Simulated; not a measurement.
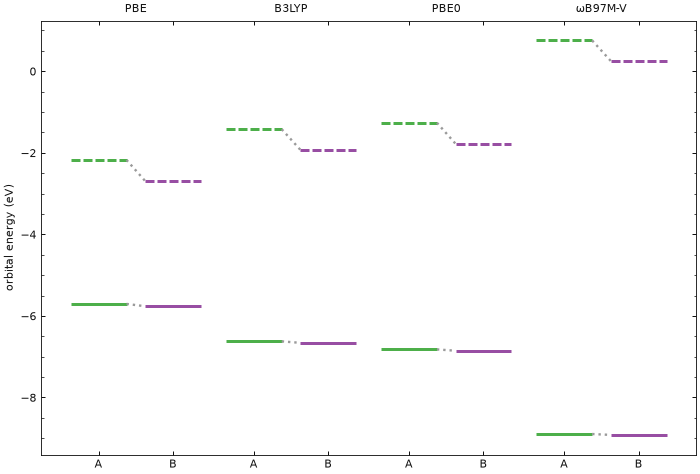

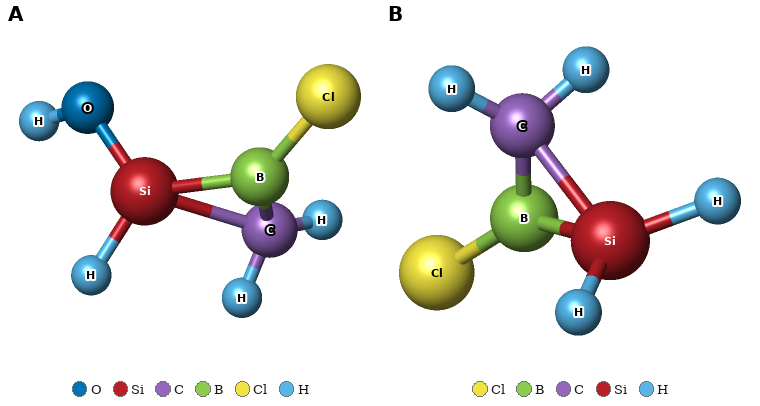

One change: A, CH₄BClOSi (SMILES O[Si@H]1CB1Cl), becomes B, CH₄BClSi (SMILES ClB1C[SiH2]1). OH on Si is replaced by H. HOMO (solid) and LUMO (dashed) computed in def2-TZVPP at PBE0-D4/def2-TZVP geometries, both minima by their frequencies, gas phase. Empty levels above zero depend strongly on the basis.

What does the change do to HOMO and LUMO?

PBE: the HOMO falls by 0.06 eV, the LUMO falls by 0.52 eV, and the separation goes from 3.53 to 3.07 eV. B3LYP: the HOMO falls by 0.04 eV, the LUMO falls by 0.50 eV, and the separation goes from 5.20 to 4.73 eV. PBE0: the HOMO falls by 0.03 eV, the LUMO falls by 0.51 eV, and the separation goes from 5.56 to 5.08 eV. ωB97M-V: the HOMO falls by 0.02 eV, the LUMO falls by 0.50 eV, and the separation goes from 9.65 to 9.17 eV.

Do the functionals agree on the effect?

They agree on the direction for both levels; the HOMO shift lies between −0.06 and −0.02 eV and the LUMO shift between −0.52 and −0.50 eV, while the separations themselves differ by up to 6.1 eV between functionals.
